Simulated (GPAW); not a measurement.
# Where the electrons go in NbB₂

NbB₂ in the hexagonal space group P6/mmm; a = 3.100 Å and c = 3.339 Å. The map shows the electron density less that of free, spherical, neutral atoms set at the same places, in a plane through a B atom and its nearest neighbour. It comes from a PBE density from GPAW (a 550 eV cutoff and 9 × 9 × 7 k-points). The geometry is the one relaxed with PBE. Green marks more electrons than in the free atoms, pink fewer; grey discs hide the 0.65 Å about each nucleus in or near the plane.

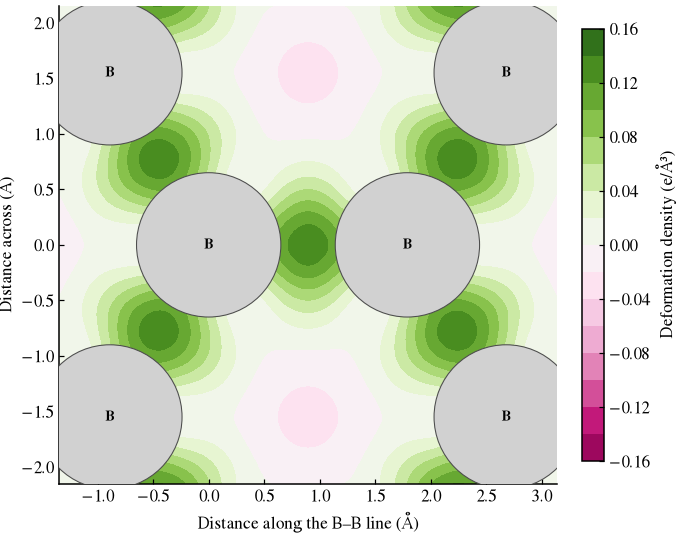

The two atoms are 1.79 Å apart, and the deformation density between them is highest about halfway, at 0.145 e/Å³. This pile-up between the nuclei is the sign of a covalent bond. Summed over the region nearest to each atom, the charges are B −0.28 e and Nb +0.55 e (positive: electrons lost). Charges counted in this way are much smaller than oxidation numbers. In the whole cell, more than half an ångström from the nuclei, the deformation density runs from −0.141 to 0.145 e/Å³.

Unless a measurement is named, the values are calculated.

Cost of the run (GPAW, SCF and density, PBE, NbB2, 3 atoms, k-mesh 9×9×7, cutoff 550 eV): 12 s of wall time on 4 MPI ranks of Arm Neoverse N1, shared host.
